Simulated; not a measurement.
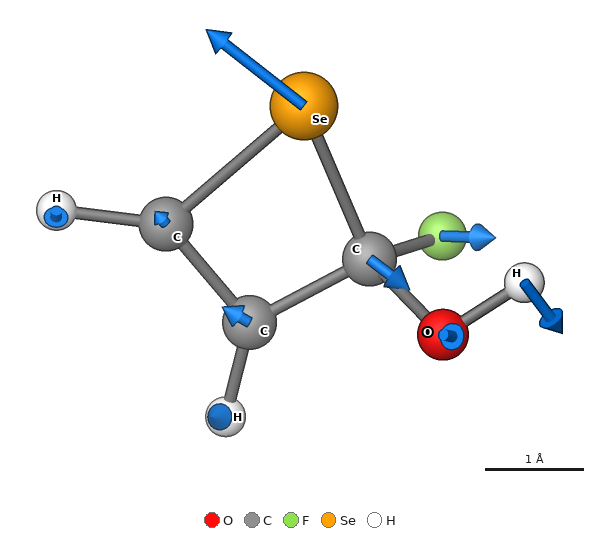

A relaxation of C$_{3}$H$_{3}$FOSe (coarse preliminary run). The starting structure is drawn; blue arrows show the displacements, magnified 5 times. The two geometries are superimposed by the best rigid fit.

The picture is a ball-and-stick view, seen at a tilt.

The start comes from a force field.

The calculation used an electronic-structure code, RKS PBE-D4/def2-SVP. (force threshold 0.03 eV/Å; at most 200 steps)

### Atoms of which element are displaced furthest, and by how much?

Selenium: up to 0.26 Å, against 0.15 Å for hydrogen.

### Describe the change and its energy.

After 8 accepted moves (9 points after the start) the energy has fallen by 0.881 eV. The largest force component goes from 4 to 0.011 eV/Å. The line search rejected the trial step at point 3 of the run, counted from 0. The atom that moves furthest after the best rigid fit is the Se atom (0.26 Å). Largest moves by element: Se 0.26 Å, H 0.15 Å, F 0.14 Å, C 0.11 Å, O 0.09 Å. Near-neighbour distances that change, for instance: C–Se 1.839 → 2.142 Å, C–O 1.468 → 1.353 Å, C–C 1.417 → 1.504 Å, C–Se 1.951 → 1.915 Å. Among the angles between lasting bonds that change: C–C–Se 98.8° → 88.0°, C–C–Se 95.3° → 102.6°, C–C–H 133.0° → 125.8°. Cost: 5.5 s on 4 threads of AMD EPYC 9R45 96-Core (shared host).
